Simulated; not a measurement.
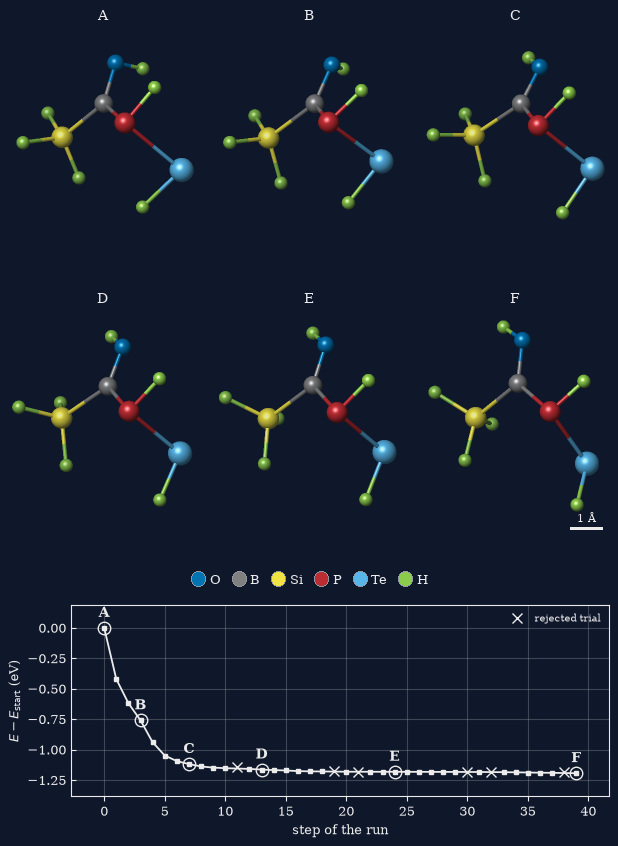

Frames of a relaxation of BSiPH6TeO, marked on the history of the run. Style: ball-and-stick. Shown at a tilt.

The run was meant to prepare an end point of a later path (torsion) calculation, from a guessed geometry; whether the relaxed structure still is that end point isn't judged here.

Method: RKS r2SCAN/def2-SVP. Settings: no spin polarisation; force threshold 0.015 eV/Å; at most 40 steps.

**What happens along the run?**

The relaxation stopped without meeting its thresholds, so the last structure isn't shown to be converged. It used up its limit of 40 steps. The atom that moves furthest after the best rigid fit is an H atom (1.83 Å). By element the largest moves are H 1.83 Å, Te 0.76 Å, O 0.54 Å, P 0.53 Å, B 0.14 Å, Si 0.13 Å. Some distances before and after: B–Si 1.930 → 2.042 Å, H–Si 1.411 → 1.495 Å, H–O 1.047 → 0.969 Å, H–Te 1.740 → 1.667 Å. Bond angles that change, for instance: B–O–H 105.2° → 114.3°, Te–P–H 91.5° → 99.6°, B–P–H 92.6° → 99.8°. Among other motions, groups turn about B–O by about 95°, B–Si by about 75°, P–Te by about 60°. The energy falls by 1.193 eV in 33 accepted moves (39 points after the start). Largest force component: 3 eV/Å at the start, 0.065 eV/Å at the end. The line search rejected the trial steps at points 11, 19, 21, 30, 32, 38 of the run, counted from 0. The forces were under the threshold at step 22 (counted from 0), but the run went on from there. From step 0 to 3: the Te atom moves most (0.41 Å), energy −0.759 eV. From step 3 to 7: an H atom moves most (0.73 Å), energy −0.359 eV. From step 7 to 13: an H atom moves most (0.41 Å), energy −0.045 eV. From step 13 to 24: an H atom moves most (0.61 Å), energy −0.018 eV. From step 24 to 39: an H atom moves most (0.64 Å), energy −0.012 eV.

Timing: the r2SCAN/def2-SVP relaxation behind this (11 atoms in its input) lasted 2.7 min of wall time on 2 threads of AMD EPYC 7B13 (Zen 3), with a peak memory of 0.22 GiB. Command: `dft run input.yaml --threads 2 --pin off --max-ram 3072MiB --backend cpu --events-out ev --progress --plain --runs-dir out`. The host was shared with other jobs. The program was a development build.
